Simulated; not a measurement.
Run report: C2H3AlF, geometry relaxation

System: C2H3AlF, multiplicity 2.
Method: B3LYP/def2-SVP, UKS.

Figures and captions count atoms from 1; the log counts them from 0 in places.

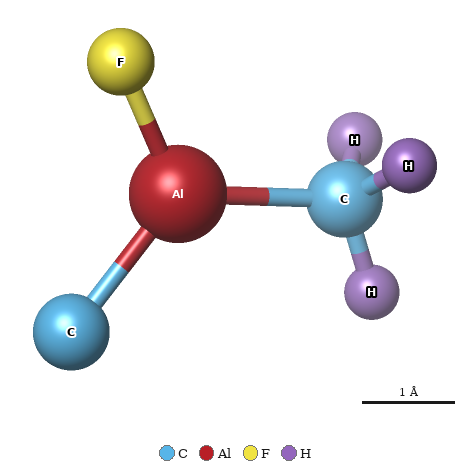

Figure 1. The input geometry (ball-and-stick view, seen at a tilt). Sticks mark near contacts. Bond lengths as drawn: Al–C 1.90 to 1.93 Å, Al–F 1.65 Å and C–H 1.09 Å.

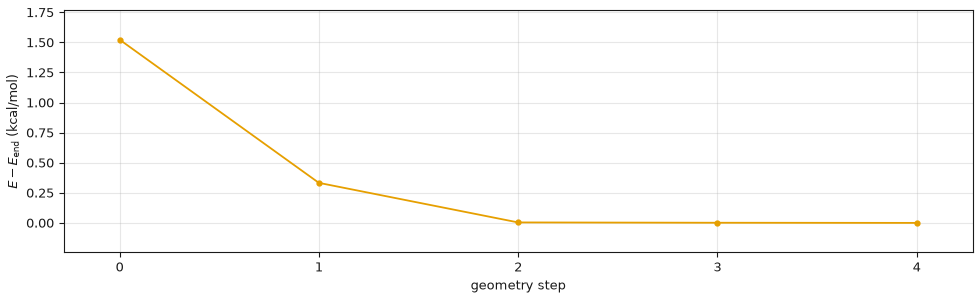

Figure 2. Progress of the relaxation, step by step (the first geometry is step 0 here and step 1 in the log).

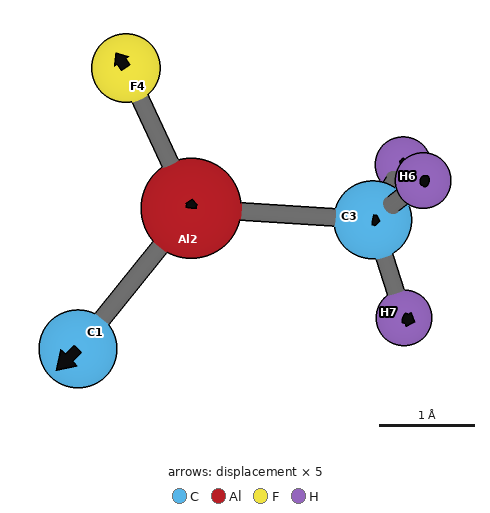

Figure 3. The starting structure with the displacements as black arrows, magnified 5 times (ball-and-stick view, seen on its broad side). The two geometries are laid on each other by the best rigid fit. The energy falls by 1.52 kcal/mol in 4 geometry steps. The largest force component goes from 1.2 to 0.0032 eV/Å. The atom that moves furthest after the best rigid fit is C1 (0.067 Å). Largest moves by element: C 0.067 Å, F 0.040 Å, H 0.027 Å, Al 0.021 Å. Distances before and after: C1–Al2 1.900 → 1.984 Å, Al2–F4 1.650 → 1.671 Å, Al2–C3 1.931 → 1.947 Å, C3–H5 1.094 → 1.104 Å. (Atoms are counted from 1 in the order of the input.)

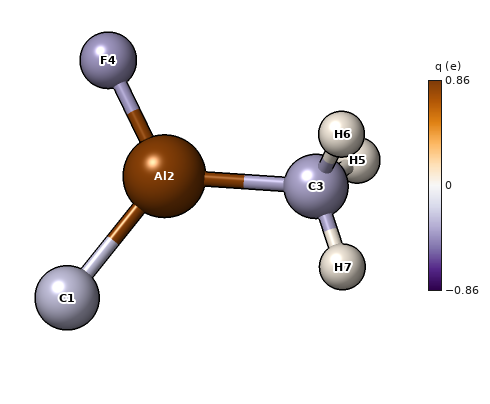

Figure 4. Mulliken charges, as the colour of each atom (ball-and-stick view, seen at a tilt; atoms are numbered from 1 in the order of the input). By element: C −0.35 to −0.25, Al +0.82, F −0.39 and H +0.06 e.

These pictures come from the run below.

## The input
```yaml
crystal:
  periodic: [false, false, false]
  atoms:
    - {symbol: C, position_ang: [0.305500, 1.631300, -0.055000]}
    - {symbol: Al, position_ang: [0.406600, -0.178300, -0.626600]}
    - {symbol: C, position_ang: [-0.438400, -1.662200, 0.274100]}
    - {symbol: F, position_ang: [1.286200, -0.460300, -1.993400]}
    - {symbol: H, position_ang: [-1.159600, -2.156900, -0.383600]}
    - {symbol: H, position_ang: [0.298900, -2.419800, 0.555700]}
    - {symbol: H, position_ang: [-0.964600, -1.346100, 1.177300]}
basis:
  gaussian: {orbitals: def2-SVP}
magnetization: {spin_polarized: true, initial_magnetization: 1}
hamiltonian: {xc: {name: B3LYP}}
relax: {}
```

Launch command:
```bash
dft run run.yaml --threads 1 --pin off --max-ram 3480MiB --events-out events.jsonl --progress --plain --runs-dir runs
```

## What the program printed
```
The last accepted step is kept in runs//last_step.txt (removed where the run ends without a failure and the disk answers)
Functional definition: B3LYP
  name "B3LYP"
  parameter a0 = 0.2
  parameter ax = 0.72
  parameter ac = 0.81
  exchange = (1 - a0 - ax)*slater_x + ax*b88_x + a0*exact_x
  correlation = (1 - ac)*vwn_rpa_c + ac*lyp_c
793 factors; integrals over basis functions are off by at most 4.0e-4 eV
mean field evaluation 1: about -11419.9399 eV, gradient 4.2e1 eV
mean field evaluation 2: about -11410.7928 eV, gradient 6.1e1 eV
mean field evaluation 4: about -11427.5067 eV, gradient 2.8e0 eV
mean field evaluation 8: about -11427.5530 eV, gradient 1.6e-1 eV
mean field evaluation 16: about -11427.9063 eV, gradient 3.5e-2 eV
mean field evaluation 32: about -11427.8578 eV, gradient 2.6e-1 eV
mean field -11427.90637937 eV, -419.9678133287 hartree, gradient 7.6e-6 eV, S^2 1.502985; 6 other end points of the search recorded, 0 dependent functions left out
the calculation of the forces begins
reference -11427.90660547 eV, -419.9678216377 hartree; 19, 18 occupied and 56, 57 virtual orbitals, 793 factors
relax step   1: F+E_penalty+E_count = -11427.90637937 eV  Δ(F+E_penalty+E_count) = +0.000e0 eV  max|allowed force component| = 1.198e0 eV/Å  Δτ_max = 0.0000 Å  (247 SCF iters, accepted)
these checks for a lower state are left out or cut short: starts, cluster_reference, orbital_swaps, neighbouring_geometries, increment
793 factors; integrals over basis functions are off by at most 4.2e-4 eV
mean field evaluation 64: about -11427.9580 eV, gradient 8.4e-6 eV
mean field -11427.95799741 eV, -419.9697102567 hartree, gradient 8.4e-6 eV, S^2 1.478251; 1 other end points of the search recorded, 0 dependent functions left out
the calculation of the forces begins
reference -11427.95822322 eV, -419.9697185550 hartree; 19, 18 occupied and 56, 57 virtual orbitals, 793 factors
relax step   2: F+E_penalty+E_count = -11427.95799741 eV  Δ(F+E_penalty+E_count) = -5.162e-2 eV  max|allowed force component| = 5.440e-1 eV/Å  Δτ_max = 0.0312 Å  (131 SCF iters, accepted)
these checks for a lower state are left out or cut short: starts, cluster_reference, orbital_swaps, neighbouring_geometries, increment
793 factors; integrals over basis functions are off by at most 4.3e-4 eV
mean field -11427.97226165 eV, -419.9702344578 hartree, gradient 3.2e-7 eV, S^2 1.456753; 1 other end points of the search recorded, 0 dependent functions left out
the calculation of the forces begins
reference -11427.97248715 eV, -419.9702427449 hartree; 19, 18 occupied and 56, 57 virtual orbitals, 793 factors
relax step   3: F+E_penalty+E_count = -11427.97226165 eV  Δ(F+E_penalty+E_count) = -1.426e-2 eV  max|allowed force component| = 4.436e-2 eV/Å  Δτ_max = 0.0310 Å  (163 SCF iters, accepted)
these checks for a lower state are left out or cut short: starts, cluster_reference, orbital_swaps, neighbouring_geometries, increment
793 factors; integrals over basis functions are off by at most 4.4e-4 eV
mean field evaluation 96: about -11427.9724 eV, gradient 2.7e-3 eV
mean field -11427.97237750 eV, -419.9702387152 hartree, gradient 3.1e-7 eV, S^2 1.454620; 1 other end points of the search recorded, 0 dependent functions left out
the calculation of the forces begins
reference -11427.97260296 eV, -419.9702470009 hartree; 19, 18 occupied and 56, 57 virtual orbitals, 793 factors
relax step   4: F+E_penalty+E_count = -11427.97237750 eV  Δ(F+E_penalty+E_count) = -1.158e-4 eV  max|allowed force component| = 3.167e-2 eV/Å  Δτ_max = 0.0101 Å  (173 SCF iters, accepted)
these checks for a lower state are left out or cut short: starts, cluster_reference, orbital_swaps, neighbouring_geometries, increment
793 factors; integrals over basis functions are off by at most 4.4e-4 eV
mean field evaluation 128: about -11427.9705 eV, gradient 4.4e-4 eV
mean field -11427.97243064 eV, -419.9702406679 hartree, gradient 3.1e-7 eV, S^2 1.454646; 1 other end points of the search recorded, 0 dependent functions left out
the calculation of the forces begins
reference -11427.97265608 eV, -419.9702489527 hartree; 19, 18 occupied and 56, 57 virtual orbitals, 793 factors
relax step   5: F+E_penalty+E_count = -11427.97243064 eV  Δ(F+E_penalty+E_count) = -5.314e-5 eV  max|allowed force component| = 3.210e-3 eV/Å  Δτ_max = 0.0039 Å  (147 SCF iters, accepted)
793 factors; integrals over basis functions are off by at most 4.4e-4 eV
mean field evaluation 160: about -11427.4012 eV, gradient 3.7e0 eV
mean field -11427.97243064 eV, -419.9702406679 hartree, gradient 3.1e-7 eV, S^2 1.454646; 8 other end points of the search recorded, 0 dependent functions left out
the calculation of the forces begins
reference -11427.97265608 eV, -419.9702489527 hartree; 19, 18 occupied and 56, 57 virtual orbitals, 793 factors
Total energy: -11427.97265608 eV, -419.9702489527 hartree
Atom 0 at     0.311636     1.695894    -0.038545 Å, force    -0.000052     0.000049     0.000445 eV/Å
Atom 1 at     0.413438    -0.191746    -0.640694 Å, force     0.002205    -0.000028    -0.003210 eV/Å
Atom 2 at    -0.446587    -1.674129     0.283022 Å, force    -0.001171    -0.002024     0.001055 eV/Å
Atom 3 at     1.303462    -0.460508    -2.029572 Å, force    -0.001438     0.000430     0.001858 eV/Å
Atom 4 at    -1.168510    -2.171311    -0.387601 Å, force     0.000819     0.000639     0.000424 eV/Å
Atom 5 at     0.304251    -2.430346     0.569888 Å, force    -0.000386     0.001116    -0.000127 eV/Å
Atom 6 at    -0.983090    -1.360153     1.192002 Å, force     0.000022    -0.000182    -0.000445 eV/Å
Dipole moment:    -0.208245    -0.337135     0.229056 e Å
```

## Trajectory as extended XYZ (Å, eV, eV/Å), 5 frames, from step=1 to step=5
```
7
Properties=species:S:1:pos:R:3:forces:R:3 step=1 energy=-11427.90638
C     0.3055    1.6313   -0.0550   -0.0784   1.1982   0.3959
Al    0.4066   -0.1783   -0.6266   -0.1541  -0.9681   0.0019
C    -0.4384   -1.6622    0.2741   -0.0176   0.0914   0.0399
F     1.2862   -0.4603   -1.9934    0.3916  -0.0807  -0.5986
H    -1.1596   -2.1569   -0.3836   -0.2198  -0.0992  -0.2127
H     0.2989   -2.4198    0.5557    0.2521  -0.1848   0.0908
H    -0.9646   -1.3461    1.1773   -0.1738   0.0432   0.2828
7
Properties=species:S:1:pos:R:3:forces:R:3 step=2 energy=-11427.95800
C     0.3054    1.6614   -0.0470   -0.0327   0.5440   0.1762
Al    0.4128   -0.1859   -0.6373   -0.1176  -0.4251   0.0742
C    -0.4435   -1.6661    0.2807   -0.0258   0.0033   0.0360
F     1.2987   -0.4610   -2.0133    0.2014  -0.0505  -0.3102
H    -1.1669   -2.1592   -0.3872   -0.0554  -0.0341  -0.0564
H     0.3044   -2.4238    0.5613    0.0641  -0.0562   0.0216
H    -0.9763   -1.3578    1.1913   -0.0340   0.0186   0.0587
7
Properties=species:S:1:pos:R:3:forces:R:3 step=3 energy=-11427.97226
C     0.3052    1.6911   -0.0380    0.0017   0.0444   0.0088
Al    0.4153   -0.1915   -0.6424   -0.0271  -0.0337   0.0313
C    -0.4460   -1.6719    0.2831    0.0002  -0.0193  -0.0054
F     1.3067   -0.4634   -2.0278    0.0249  -0.0031  -0.0376
H    -1.1710   -2.1663   -0.3867    0.0043   0.0016   0.0037
H     0.3040   -2.4307    0.5660   -0.0045   0.0035  -0.0015
H    -0.9797   -1.3597    1.1942    0.0005   0.0066   0.0008
7
Properties=species:S:1:pos:R:3:forces:R:3 step=4 energy=-11427.97238
C     0.3121    1.6972   -0.0422   -0.0036  -0.0010   0.0052
Al    0.4125   -0.1922   -0.6394    0.0026   0.0032  -0.0020
C    -0.4468   -1.6761    0.2829   -0.0035   0.0317   0.0120
F     1.3046   -0.4580   -2.0272    0.0032  -0.0059  -0.0068
H    -1.1704   -2.1708   -0.3871   -0.0040  -0.0085  -0.0031
H     0.3041   -2.4322    0.5687    0.0030  -0.0095   0.0013
H    -0.9814   -1.3601    1.1927    0.0023  -0.0100  -0.0067
7
Properties=species:S:1:pos:R:3:forces:R:3 step=5 energy=-11427.97243
C     0.3116    1.6959   -0.0385   -0.0001   0.0000   0.0004
Al    0.4134   -0.1917   -0.6407    0.0022   0.0000  -0.0032
C    -0.4466   -1.6741    0.2830   -0.0012  -0.0020   0.0011
F     1.3035   -0.4605   -2.0296   -0.0014   0.0004   0.0019
H    -1.1685   -2.1713   -0.3876    0.0008   0.0006   0.0004
H     0.3043   -2.4303    0.5699   -0.0004   0.0011  -0.0001
H    -0.9831   -1.3602    1.1920    0.0000  -0.0002  -0.0004
```

## Key numbers

```tsv
quantity	value
outcome	converged
total energy	−419.970249 hartree
basis functions	75
largest force	0.004 eV/Å
⟨S²⟩	1.455
SCF solution under orbital rotations	stable
dipole moment	2.20 D
hardware	1 thread of Intel Xeon @ 2.90GHz (Ice Lake), 32 GiB of memory available, shared host
wall time	62 s
peak memory	0.22 GiB
```

## Notes

⟨S²⟩ is 1.45 against 0.75 for a pure state: the solution is spin-contaminated.
